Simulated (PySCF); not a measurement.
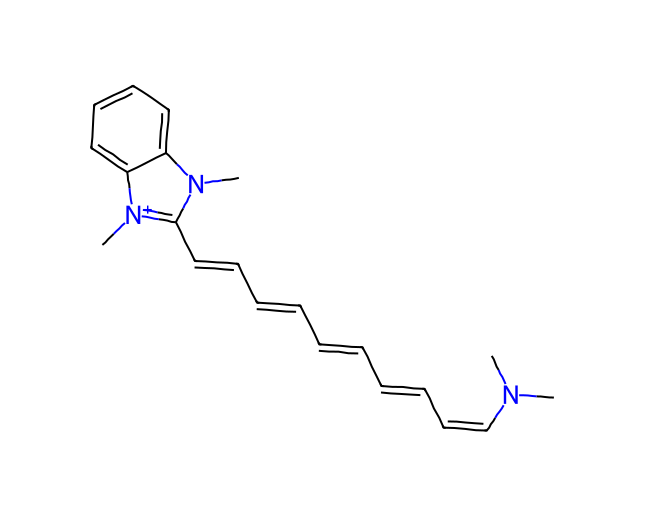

Charge +1, singlet. The computed structure is the end point of a GFN2-xTB optimisation. No frequency run is at hand to confirm it as a minimum. Properties computed with CAM-B3LYP/6-31G*, gas phase (PySCF 2.14.0). Excitations: vertical, linear response.

Computed properties:

The species is C21H26N3(+) (`CN(C)\C=C/C=C/C=C/C=C/C=C/c1n(C)c2ccccc2[n+]1C`).
- HOMO energy (Kohn–Sham orbital): −7.92 eV
- LUMO energy (Kohn–Sham orbital): −4.05 eV
- HOMO–LUMO gap: 3.87 eV
- mean static polarisability: 570.9 bohr³
- lowest vertical singlet excitation: 2.34 eV
- its oscillator strength: 2.783

The TDDFT CAM-B3LYP/6-31G* run behind this (50 atoms in its input) took 4.3 min of wall time on 2 threads of Intel Xeon at 2.7 GHz, with a peak memory of 1.5 GiB. The host was shared with other jobs.
